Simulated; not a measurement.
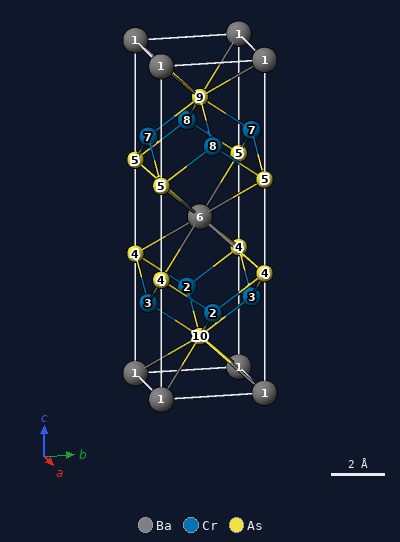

Figure 1. The structure (ball-and-stick view of the cell of the calculation, seen slightly off an axis; atoms are numbered from 1 in the order of the input). An atom can appear more than once, as a periodic image.

## BaCr₂As₂: field-gradient calculation

System: BaCr₂As₂ (I4/mmm, 10 atoms in the cell).
Method: DFT PBE, scalar-relativistic, plane waves, PAW, spin-polarised.

Figures and captions count atoms from 1; the log counts them from 0 in places.

The input
```yaml
crystal:
  lattice:
    - [4.0721277243, 0.0, 0.0]
    - [0.0, 4.0721277243, 0.0]
    - [0.0, 0.0, 13.1682001139]
  atoms:
    - { symbol: Ba, position: [0.0, 0.0, 0.0] }
    - { symbol: Cr, position: [0.0, 0.5, 0.25], spin: 2.79 }
    - { symbol: Cr, position: [0.5, 0.0, 0.25], spin: -2.79 }
    - { symbol: As, position: [0.0, 0.0, 0.3589932634] }
    - { symbol: As, position: [0.0, 0.0, 0.6410067366] }
    - { symbol: Ba, position: [0.5, 0.5, 0.5] }
    - { symbol: Cr, position: [0.5, 1.0, 0.75], spin: -2.79 }
    - { symbol: Cr, position: [1.0, 0.5, 0.75], spin: 2.79 }
    - { symbol: As, position: [0.5, 0.5, 0.8589932634] }
    - { symbol: As, position: [0.5, 0.5, 1.1410067366] }
basis:
  ecutwfc: 420
  ecutrho_ratio: 4
kpoints:
  mp_grid: { grid: [10, 10, 4] }
hamiltonian:
  xc: pbe
scf:
  occupations: { method: gaussian, width: 0.05 }
  lower_state_search: "off"
output:
  forces: true
  stress: true
  eigenvalues: true
  populations: true
  efg:
    contact_densities: true
    quadrupole_moments_barn: { Cr: -0.15, As: 0.311, Ba: 0.236 }
magnetization:
  spin_polarized: true
checkpoint:
  read: start.run
  write: ck
  compress: false
  write_wavefunctions: false
  write_every: 100000
```

Machine: 4 threads of Arm Neoverse V1, 24 GiB of memory available, shared host.

Launch command:
```bash
dft run input.yaml --threads 4 --pin off --max-ram 10240MiB --backend cpu --events-out ev --progress --plain --runs-dir out
```

Log
```
Ba: output.efg is read without spin–orbit coupling, which moves field gradients at and beside such atoms by some per cent and up to a factor of two; PAW files take it under magnetization.noncollinear and magnetization.spin_orbit
Engine: dft, aarch64-unknown-linux-gnu
Pseudopotentials: kind: paw
Pseudopotential: Ba, paw, valence charge 10, recommended cutoff 420 eV (normal), Ba.paw
Pseudopotential: Cr, paw, valence charge 14, recommended cutoff 420 eV (normal), Cr.paw
Pseudopotential: As, paw, valence charge 15, recommended cutoff 420 eV (normal), As.paw
Functional definition: PBE
  parameter kappa = 0.804
  parameter beta = 0.06672455060314922
  exchange = pbe_x(kappa = kappa, mu = beta*pi^2/3)
  correlation = pbe_c(beta = beta)
Crystal: 10 atoms, lattice volume = 218.358 Å³
Basis set: ecut = 420 eV, 4269 PW (Γ), exchange–correlation on 60×60×180 points (8 copies of the dense FFT grid, shifted against one another)
Bands: 89, of which v1, the nominal top of the filled ones, is band 68 counted from 1 (67 counted from 0)
Symmetry: 16 space group operations
Space group: P42/mmc (ITA 131), of the structure as read, at distance tolerance 6.0e-5 Å
Magnetic group: BNS 131.446 (UNI 1106), of the structure as read, at distance tolerance 6.0e-5 Å
k-points: 63 of 400
Non-local potential: Ba, projectors of the file, l = 0: 3, l = 1: 2, l = 2: 2, l = 3: 2
Non-local potential: Cr, projectors of the file, l = 0: 3, l = 1: 2, l = 2: 3, l = 3: 1
Non-local potential: As, projectors of the file, l = 0: 2, l = 1: 2, l = 2: 3, l = 3: 1
PAW form: soft (Blöchl's): semilocal exchange-correlation on the pseudo side does not see the compensation charge
PAW one-centre angular grid: Ba, 194 points (default); XC on 64 Gauss nodes
PAW one-centre angular grid: Cr, 590 points (default); XC on 64 Gauss nodes
PAW one-centre angular grid: As, 590 points (default); XC on 64 Gauss nodes
Initial density: read from a saved state, or passed on in memory by an earlier SCF of this step, an earlier step, the calling program or the single point that the run made first
Starting moments: Σ|m| = 11.16 μB on 4 of 10 sites; this step starts from the density that it was given
Initial wavefunctions: pseudopotential atomic-orbital guess
Functional: x = pbe(κ = 0.804, μ = 0.2195149727645171), c = pbe(β = 0.06672455060314922)
the translation (0.5, 0.5, 0.5) carries every atom to within crystal.symmetry.tolerance of an atom of its element with the starting moment reversed, but both spin channels are solved: the run starts from a saved state that isn't shown to keep it, or this solve from the single point that its walk made first
iter 1 solved again at ethr=3.21e-6 eV; its pass at ethr=3.10e-3 eV (dr2=4.37e-3 eV) is discarded
SCF iter   1: F=—  HF=-44839.797869 eV  |F-HF|=—  |Δ(HF+E_count)|=         —  Δρ=1.80e-7 (↑1.80e-7 ↓1.72e-7)  dr2=2.16e-10  dr2_m=3.91e-12  M=0.000 μB ∫|m|=12.266 μB  β_m=0.30  ethr=3.21e-6  ⟨swp⟩=4.0  Hψ=76352  notcnv=0  defer=4
eigensolver tolerance schedule: the retry pair's looser diagonalisation over-reported the residual by 20202149.22 of it (diagonalisation noise at an unbounded share of the residual, at the tolerance the schedule requests for it); recorded, not acted on — ethr = c·dr2/N_el stays at c = 1.0e-1
preconditioner: auto → Kerker (q_TF=auto, 2.521 Å⁻¹)  [metal: Δε(μ)=0.013 eV  Ē_g=8.207 eV  σ=0.050 eV  W_gap=0.14  n_scr=66 (ndim 8)  ℏωp=19.5 eV  f_vac=0.000  D(μ)=6.05/eV (n_scr^D=48)]
spin=Collinear: Kerker preconditioning applied to the charge; magnetization (m = ρ↑ − ρ↓) channel mixes plain (no charge-response kernel on spin).
SCF iter   2: F=—  HF=-44839.798030 eV  |F-HF|=—  |Δ(HF+E_count)|=   1.60e-4  Δρ=1.33e-7 (↑1.31e-7 ↓1.33e-7)  dr2=9.47e-11  dr2_m=7.11e-12  M=0.000 μB ∫|m|=12.266 μB  β_m=0.30  ethr=1.00e-12  ⟨swp⟩=10.7  Hψ=51749  notcnv=0
SCF iter   3: F=-44839.798030 eV  HF=-44839.798030 eV  |F-HF|=2.91e-11  |Δ(HF+E_count)|=  1.46e-11  Δρ=9.20e-8 (↑9.09e-8 ↓9.20e-8)  dr2=4.36e-11  dr2_m=2.49e-12  M=-0.000 μB ∫|m|=12.266 μB  ethr=1.00e-12  ⟨swp⟩=1.0  Hψ=22978  notcnv=0
SCF 1 converged in 3 iterations: F = -44839.798030 eV  dr2 = 4.36e-11
  greatest PAW one-centre occupation: 1.000 electrons in one spin orbital (limit 2), on the Cr atom at site 7 (counted from 0), in its partial waves of l = 0
SCF converged after 3 iterations
Magnetization: -0.0000 μB (68.0000 up, 68.0000 down)
Absolute magnetization: 12.2805 μB (∫|ρ↑−ρ↓|, with the PAW one-centre terms)
Spin contamination: 5.2361 ħ² per cell (⟨S²⟩ above its minimum at these occupations)
Per-site moments (μB) at R_I (Å): [(2.28493010108959e-10, 1.4133069095097823), (2.5324276761589, 1.0275709132753932), (-2.5324276795302088, 1.0275709132753932), (-1.0626904315227099e-9, 1.0275709132753936), (-1.0626903827788622e-9, 1.0275709132753936), (2.2849296068742623e-10, 1.4133069095097823), (-2.5324276795302083, 1.0275709132753936), (2.5324276761589024, 1.0275709132753936), (-1.0626904347117228e-9, 1.0275709132753936), (-1.0626904418503576e-9, 1.0275709132753932)]
Free energy (F): -44839.798030 eV
Harris-Foulkes:  -44839.798030 eV  (|F-HF|=2.91e-11)
Internal energy: -44839.790463 eV  (E = F + TS)
E sigma→0 (E₀):  -44839.794246 eV
Entropy (-TS):   -0.007567 eV (-0.757 meV/atom)
Fermi energy:    11.700217 eV
--- Per-component energies (eV) ---
  E_band       = -1852.503706
  E_kinetic    = 2123.265561
  E_local      = -17105.105157  (includes V_loc(G=0)·N_el)
  E_nonlocal   = -2238.641192
  E_hartree    = 8393.675682
  E_xc         = -1211.474440
  E_vxc        = -1300.667870  (∫ρ·V_xc dr)
  E_paw        = -22584.850506  (= ΣΔE_a)
  E_vpaw       = -118.708238  (= ΣTr[D̂ρ^β])
  E_aug_tail   = 0.001431  (compensation charges beyond the density's cutoff)
  E_ewald      = -12216.661841
  E_smearing   = -0.007567  (= −TS)
  E_closure    = 0.000000  (closes the sum)
  Σ components = -44839.798030   (vs F -44839.798030, Δ=0.00e0)
--- Forces (eV/Å), atoms counted from 1 ---
  atom   1  Ba     0.00000000     0.00000000     0.00000000
  atom   2  Cr     0.00000000     0.00000000    -0.00000000
  atom   3  Cr     0.00000000     0.00000000     0.00000000
  atom   4  As     0.00000000     0.00000000    -0.00391118
  atom   5  As     0.00000000     0.00000000     0.00391118
  atom   6  Ba     0.00000000     0.00000000     0.00000000
  atom   7  Cr     0.00000000     0.00000000     0.00000000
  atom   8  Cr     0.00000000     0.00000000     0.00000000
  atom   9  As     0.00000000     0.00000000    -0.00391118
  atom  10  As     0.00000000     0.00000000     0.00391118
  max |Σ_I F_I| component: 1.01e-29 eV/Å
--- Stress (GPa, compression-positive) ---
       -0.037983       0.000000       0.000000
        0.000000      -0.037983       0.000000
        0.000000       0.000000      -0.011510
  P = ⅓ Tr σ = -0.0292 GPa (-0.292 kbar)
--- PAW observables at the nuclei: V_zz in 10²¹ V/m², potentials from the cell's mean, atoms counted from 1 ---
  atom   1  Ba V_zz =    -7.474082   η = 0.0000   by run symmetry: allowed   C_q = -42.6505 MHz
            electrostatic potential = -9625.089601 V   contact ρ = 2065462.203313 e/Å³   contact ρ_s (e/Å³): all electrons +0.000000, valence +0.000000
  atom   2  Cr V_zz =    +2.707544   η = 0.0000   by run symmetry: allowed   C_q = -9.8202 MHz
            electrostatic potential = -2860.740538 V   contact ρ = 76320.869621 e/Å³   contact ρ_s (e/Å³): all electrons -0.333160, valence +4.500443
  atom   3  Cr V_zz =    +2.707546   η = 0.0000   by run symmetry: allowed   C_q = -9.8202 MHz
            electrostatic potential = -2860.740538 V   contact ρ = 76320.869622 e/Å³   contact ρ_s (e/Å³): all electrons +0.333161, valence -4.500443
  atom   4  As V_zz =    +3.596738   η = 0.0000   by run symmetry: allowed   C_q = +27.0473 MHz
            electrostatic potential = -4518.340073 V   contact ρ = 235491.105766 e/Å³   contact ρ_s (e/Å³): all electrons -0.000000, valence +0.000000
  atom   5  As V_zz =    +3.596738   η = 0.0000   by run symmetry: allowed   C_q = +27.0473 MHz
            electrostatic potential = -4518.340073 V   contact ρ = 235491.105766 e/Å³   contact ρ_s (e/Å³): all electrons -0.000000, valence +0.000000
  atom   6  Ba V_zz =    -7.474082   η = 0.0000   by run symmetry: allowed   C_q = -42.6505 MHz
            electrostatic potential = -9625.089601 V   contact ρ = 2065462.203313 e/Å³   contact ρ_s (e/Å³): all electrons +0.000000, valence +0.000000
  atom   7  Cr V_zz =    +2.707546   η = 0.0000   by run symmetry: allowed   C_q = -9.8202 MHz
            electrostatic potential = -2860.740538 V   contact ρ = 76320.869622 e/Å³   contact ρ_s (e/Å³): all electrons +0.333161, valence -4.500443
  atom   8  Cr V_zz =    +2.707544   η = 0.0000   by run symmetry: allowed   C_q = -9.8202 MHz
            electrostatic potential = -2860.740538 V   contact ρ = 76320.869621 e/Å³   contact ρ_s (e/Å³): all electrons -0.333160, valence +4.500443
  atom   9  As V_zz =    +3.596738   η = 0.0000   by run symmetry: allowed   C_q = +27.0473 MHz
            electrostatic potential = -4518.340073 V   contact ρ = 235491.105766 e/Å³   contact ρ_s (e/Å³): all electrons -0.000000, valence +0.000000
  atom  10  As V_zz =    +3.596738   η = 0.0000   by run symmetry: allowed   C_q = +27.0473 MHz
            electrostatic potential = -4518.340073 V   contact ρ = 235491.105766 e/Å³   contact ρ_s (e/Å³): all electrons -0.000000, valence +0.000000
--- Band table (eV; the first three rows and the last of 126) ---
  k-point 0 ↑: bands = ["-60.8237", "-60.8237", "-58.1043", "-58.1042", "-32.2540", "-32.2540", "-32.1648", "-32.1648", "-32.1648", "-32.1648", "-29.5282", "-29.5282", "-29.5282", "-29.5282", "-29.4855", "-29.4855", "-23.4324", "-23.4324", "-23.4320", "-23.4320", "-23.4258", "-23.4250", "-23.4245", "-23.4241", "-23.4241", "-23.4237", "-23.4237", "-23.4236", "-23.4107", "-23.4104", "-23.4081", "-23.4079", "-23.4023", "-23.4023", "-23.4018", "-23.4017", "-16.2490", "-16.2487", "-1.8551", "-1.7197", "-1.3114", "-1.3114", "-1.2854", "-1.2854", "-0.0084", "0.7240", "0.8164", "1.4826", "6.8258", "7.5642", "8.0775", "8.5860", "8.5860", "8.5926", "8.7233", "8.7233", "9.5889", "9.5889", "9.7785", "9.7785", "9.8805", "9.8823", "10.3674", "10.8778", "10.9824", "11.8537", "12.2049", "12.3313", "12.3313", "12.5366", "12.5366", "12.7037", "12.8623", "13.1046", "13.4891", "13.9279", "13.9304", "14.0130", "14.0548", "14.6181", "14.6181", "14.7958", "14.7958", "15.6605", "15.8031", "16.0836", "16.2460", "16.5977", "16.6581"]
  k-point 1 ↑: bands = ["-60.8237", "-60.8237", "-58.1043", "-58.1042", "-32.2540", "-32.2540", "-32.1648", "-32.1648", "-32.1648", "-32.1648", "-29.5282", "-29.5282", "-29.5282", "-29.5282", "-29.4855", "-29.4855", "-23.4324", "-23.4324", "-23.4320", "-23.4320", "-23.4257", "-23.4252", "-23.4243", "-23.4241", "-23.4241", "-23.4237", "-23.4237", "-23.4237", "-23.4107", "-23.4105", "-23.4081", "-23.4079", "-23.4023", "-23.4023", "-23.4018", "-23.4017", "-16.2489", "-16.2487", "-1.8373", "-1.7419", "-1.3114", "-1.3114", "-1.2854", "-1.2854", "0.0585", "0.4875", "1.0446", "1.4272", "6.9078", "7.4039", "8.1944", "8.5338", "8.6023", "8.6023", "8.7016", "8.7016", "9.6109", "9.6109", "9.7623", "9.7623", "9.8807", "9.8820", "10.3972", "10.6509", "11.3402", "11.8389", "12.2297", "12.3292", "12.3292", "12.5361", "12.5361", "12.6339", "12.8149", "13.1862", "13.2696", "13.8277", "13.9282", "13.9300", "14.3443", "14.6087", "14.6087", "14.8189", "14.8189", "15.3148", "15.9748", "16.2891", "16.4494", "16.6063", "16.6490"]
  k-point 2 ↑: bands = ["-60.8237", "-60.8237", "-58.1042", "-58.1042", "-32.2540", "-32.2540", "-32.1648", "-32.1648", "-32.1648", "-32.1648", "-29.5282", "-29.5282", "-29.5282", "-29.5282", "-29.4855", "-29.4855", "-23.4324", "-23.4324", "-23.4320", "-23.4320", "-23.4255", "-23.4255", "-23.4241", "-23.4241", "-23.4239", "-23.4239", "-23.4237", "-23.4237", "-23.4106", "-23.4106", "-23.4080", "-23.4080", "-23.4023", "-23.4023", "-23.4017", "-23.4017", "-16.2488", "-16.2488", "-1.7918", "-1.7918", "-1.3114", "-1.3114", "-1.2854", "-1.2854", "0.2384", "0.2384", "1.2720", "1.2720", "7.1271", "7.1271", "8.3828", "8.3828", "8.6327", "8.6327", "8.6660", "8.6660", "9.6390", "9.6390", "9.7398", "9.7398", "9.8814", "9.8814", "10.4879", "10.4879", "11.7168", "11.7168", "12.3272", "12.3272", "12.3933", "12.3933", "12.5357", "12.5357", "12.8545", "12.8545", "13.5701", "13.5701", "13.9291", "13.9291", "14.6012", "14.6012", "14.7791", "14.7791", "14.8402", "14.8402", "16.3620", "16.3620", "16.5723", "16.5723", "16.6274"]
  k-point 62 ↓: bands = ["-60.8234", "-60.8234", "-58.1041", "-58.1041", "-32.2532", "-32.2532", "-32.1681", "-32.1681", "-32.1681", "-32.1681", "-29.5299", "-29.5299", "-29.5299", "-29.5299", "-29.4845", "-29.4845", "-23.4354", "-23.4354", "-23.4329", "-23.4329", "-23.4264", "-23.4264", "-23.4247", "-23.4247", "-23.4245", "-23.4245", "-23.4234", "-23.4234", "-23.4082", "-23.4082", "-23.4079", "-23.4079", "-23.4023", "-23.4023", "-23.4022", "-23.4022", "-16.1553", "-16.1553", "-1.8608", "-1.8608", "-1.8088", "-1.8088", "-1.3313", "-1.3313", "1.0485", "1.0485", "1.3379", "1.3379", "7.0421", "7.0421", "7.1619", "7.1619", "8.3690", "8.3690", "8.7849", "8.7849", "9.0208", "9.0208", "9.9515", "9.9515", "10.1854", "10.1854", "10.3221", "10.3221", "10.3393", "10.3393", "10.7937", "10.7937", "10.9829", "10.9829", "12.6854", "12.6854", "12.7604", "12.7604", "13.1236", "13.1236", "13.9224", "13.9224", "14.0323", "14.0323", "15.9000", "15.9000", "15.9730", "15.9730", "16.5423", "16.5423", "16.6023", "16.6023", "17.6997"]
--- Löwdin populations: 10 sites ---
  site symbol       q [e]    m [muB]
     0     Ba      8.3438     0.0000
     1     Cr     13.6473     2.9163
     2     Cr     13.6473    -2.9163
     3     As     15.8598    -0.0000
     4     As     15.8598    -0.0000
     5     Ba      8.3438     0.0000
     6     Cr     13.6473    -2.9163
     7     Cr     13.6473     2.9163
     8     As     15.8598    -0.0000
     9     As     15.8598    -0.0000
  spilling = 0.009441 (of n_electrons = 136.000000)
```

File populations.tsv
```
# site	symbol	l	j	q_up	q_dn
# orbitals = lowdin
# n_electrons = 136.000000
# spilling = 0.009441
0	Ba	0_5S	-	0.976701	0.976701
0	Ba	0_6S	-	0.212351	0.212351
0	Ba	1_5P	-	2.982836	2.982836
1	Cr	0_3S	-	0.995145	0.995789
1	Cr	0_4S	-	0.279361	0.241798
1	Cr	1_3P	-	2.996449	2.996813
1	Cr	2_3D	-	4.010862	1.131082
2	Cr	0_3S	-	0.995789	0.995145
2	Cr	0_4S	-	0.241798	0.279361
2	Cr	1_3P	-	2.996813	2.996449
2	Cr	2_3D	-	1.131082	4.010862
3	As	0_4S	-	0.844852	0.844852
3	As	1_4P	-	2.085927	2.085927
3	As	2_3D	-	4.999130	4.999130
4	As	0_4S	-	0.844852	0.844852
4	As	1_4P	-	2.085927	2.085927
4	As	2_3D	-	4.999130	4.999130
5	Ba	0_5S	-	0.976701	0.976701
5	Ba	0_6S	-	0.212351	0.212351
5	Ba	1_5P	-	2.982836	2.982836
6	Cr	0_3S	-	0.995789	0.995145
6	Cr	0_4S	-	0.241798	0.279361
6	Cr	1_3P	-	2.996813	2.996449
6	Cr	2_3D	-	1.131082	4.010862
7	Cr	0_3S	-	0.995145	0.995789
7	Cr	0_4S	-	0.279361	0.241798
7	Cr	1_3P	-	2.996449	2.996813
7	Cr	2_3D	-	4.010862	1.131082
8	As	0_4S	-	0.844852	0.844852
8	As	1_4P	-	2.085927	2.085927
8	As	2_3D	-	4.999130	4.999130
9	As	0_4S	-	0.844852	0.844852
9	As	1_4P	-	2.085927	2.085927
9	As	2_3D	-	4.999130	4.999130
```

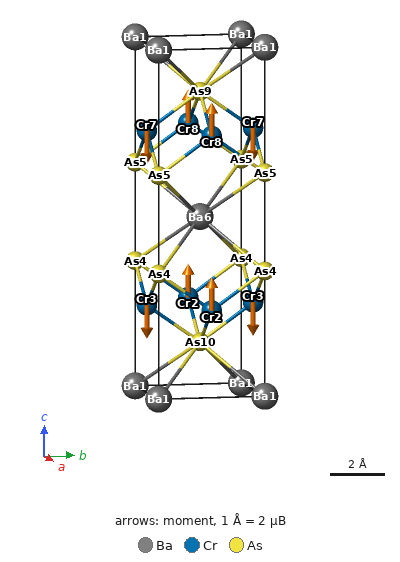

Figure 2. Magnetic moments of the sites as orange arrows (ball-and-stick view of the cell of the calculation, seen slightly off an axis; atoms are numbered from 1 in the order of the input); small moments hardly show. The run is collinear, so the axis drawn is arbitrary. Site moments: Cr3, Cr7 (−2.53 μB); Cr2, Cr8 (2.53 μB). They are counted near the atoms and needn't add up to the moment of the cell.

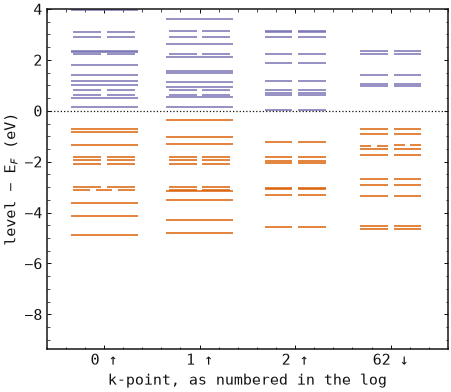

Figure 3. Kohn–Sham levels near the Fermi level (dotted) at the few k-points that the log prints; levels within 0.02 eV of each other stand side by side. The system is metallic on the full mesh.

Summary

- outcome: converged
- space group (tolerance 0.01 Å): I4/mmm (139)
- electrons treated: 136
- free energy: −44839.7980 eV
- Fermi energy: 11.700 eV
- gap on the k-point mesh: none (metallic)
- net moment of the cell: 0.00 μB
- integrated absolute moment: 12.28 μB
- pressure: −0.03 GPa
- field gradient V_zz (10²¹ V/m²): Ba −7.47, Cr 2.71, Cr 2.71, As 3.60, As 3.60, Ba −7.47, Cr 2.71, Cr 2.71 (the first 8 of 10 sites)
- largest force (length of the vector): 0.004 eV/Å
- wall time: 47 s (CPU time 3 min)
- peak memory: 1.9 GiB

Remarks

Warnings of the run: the field gradients leave out spin–orbit coupling; the state was not tested for a lower one.
